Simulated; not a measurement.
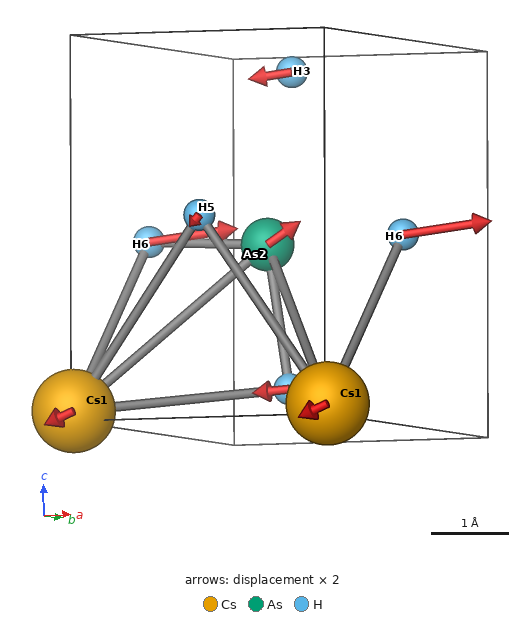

This is a relaxation of crystalline CsAsH₄ (built on the RbAlF4-123 type type). The starting structure is drawn; red arrows show the displacements (the part carried along by the change of the cell is left out), 2 times their true length.

The picture is a ball-and-stick view of the cell of the calculation, seen from a free direction.

Case: shaken.

Level of theory: DFT, PBEsol, plane waves, PAW. (plane-wave cutoff 420 eV; k-point mesh 4 × 4 × 4; occupations fermi dirac; smearing width 0.05 eV; no spin polarisation; cell and atoms relaxed; force threshold 0.01 eV/Å; at most 120 steps)

Q: What happened in the run?

A: The largest move relative to the cell is that of an H atom, 0.60 Å roughly along [3 1 0]. Largest moves by element: H 0.60 Å, As 0.27 Å, Cs 0.23 Å. Cell: a 3.922 → 4.237 Å (+8.0 %), b 3.997 → 4.110 Å (+2.8 %), c 5.048 → 5.031 Å (−0.3 %), α 90.2° → 90.0°, β 91.4° → 90.1°, γ 90.4° → 90.0°. Volume +10.8 %. Among the contacts that change: As–Cs 3.430 → 4.020 Å, As–Cs 3.573 → 4.022 Å, Cs–H 2.942 → 3.349 Å, As–Cs 4.018 → 3.743 Å. Bond angles that change, for instance: Cs–H–Cs 170.0° → 151.3°, Cs–H–As 85.9° → 104.4°, Cs–H–As 90.0° → 104.4°. Within 0.06 Å the space group is P1 at the start and Pmm2 at the end; at a tighter tolerance small leftover displacements or strains of the cell lower it. Over 11 accepted moves (13 points after the start) the energy falls by 119 meV per atom. The largest force component goes from 1.5 to 0.0051 eV/Å. Pressure: 2.01 GPa at the start and 0.01 GPa at the end. At 2 points the geometry stayed and the basis and grid were re-selected for the new cell (energy shift of 1.2 meV per atom at most each time). Cost: 69 s on 2 threads of Arm Neoverse N1 (shared host), peak memory 0.41 GiB.

Limits of the set-up: the k-point mesh is coarse for a cell with partly filled bands.
